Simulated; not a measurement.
EuMn$_{3}$

```yaml
crystal:
  lattice:
    - [4.19926, 0.00000, 0.00000]
    - [0.00000, 4.19926, 0.00000]
    - [0.00000, 0.00000, 8.39853]
  atoms:
    - { symbol: Eu, position: [0.00000, 0.00000, 0.00000] }
    - { symbol: Mn, position: [0.00000, 0.50000, 0.25000] }
    - { symbol: Mn, position: [0.50000, 0.50000, 0.00000] }
    - { symbol: Mn, position: [0.50000, 0.00000, 0.25000] }
    - { symbol: Eu, position: [0.00000, 0.00000, 0.50000] }
    - { symbol: Mn, position: [0.00000, 0.50000, 0.75000] }
    - { symbol: Mn, position: [0.50000, 0.50000, 0.50000] }
    - { symbol: Mn, position: [0.50000, 0.00000, 0.75000] }
```

Space group Pm-3m (the run itself found P4mm); started from the AuCu3 prototype, which need not be the ambient phase; Hubbard U of 6 eV on Eu f only; the program warned that this state isn't the lowest known; spin-polarised.

Theory: DFT PBE+U, scalar-relativistic, plane waves, PAW.

The density is the valence pseudo-density of a PAW calculation; it isn't the true density close to the nuclei.

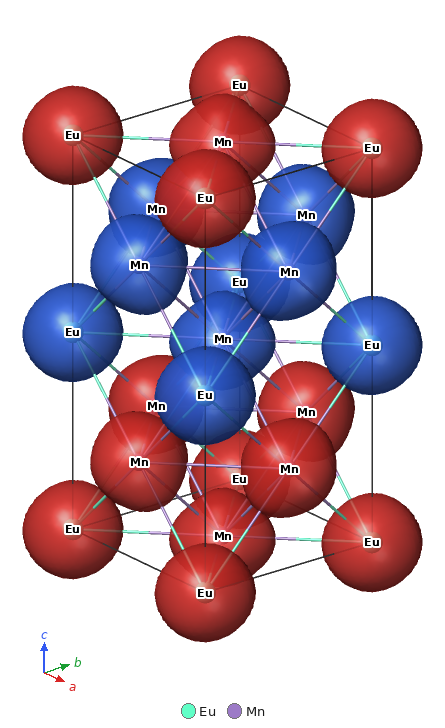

Figure 1. Isosurfaces of the magnetisation density (up minus down) at +0.15 (red) and −0.15 e/Å³ (blue), seen at an oblique angle. Sticks mark near contacts.

### Describe the spin distribution.

The largest spin moments sit on Eu: +6.8 μB and −6.8 μB; Mn: +3.5 μB (×3) and −3.5 μB (×3) in one cell of 8 atoms: antiferromagnetic in this solution, which needn't be the ground state, with some nearest magnetic neighbours parallel and some opposed. The cell of the calculation (8 atoms) carries 0.0 μB of net spin moment.

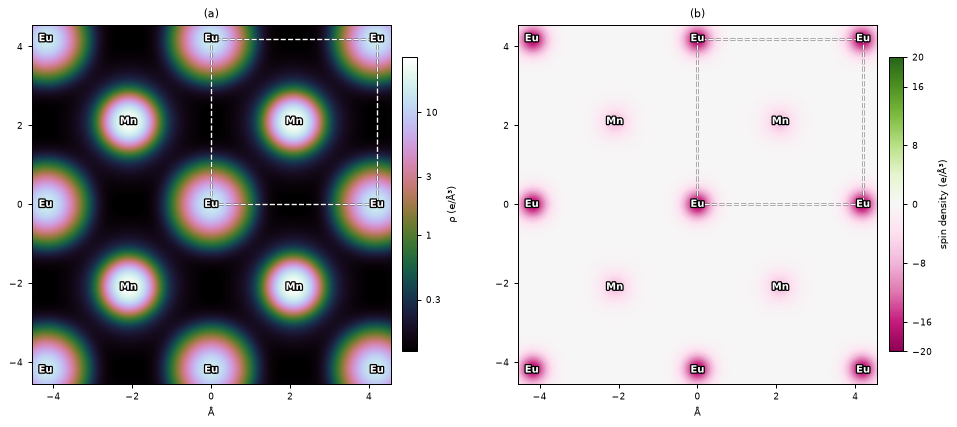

Figure 2. (a) valence electron density; (b) magnetisation density (up minus down) on the (001) plane of the cell of the magnetic structure.

### Read the bonding off the picture.

The plane passes through Eu and Mn nuclei.
Eu–Mn (2.97 Å): the density is about 0.17 e/Å³ at the midpoint.
Between the atoms the lowest density in this plane is 0.11 e/Å³.

### Metal or insulator at this level of theory?

It is metallic or semimetallic at this level of theory: no gap opens.

Timing: the PBE+U single point behind this (8 atoms in its input) needed 2.6 min on 2 threads of Arm Neoverse V2, with a peak memory of 1.3 GiB. Command: `dft run input.yaml --threads 2 --pin off --max-ram 2662MiB --backend cpu --events-out ev --progress --plain --runs-dir out`. The host was shared with other jobs. The program was a development build.
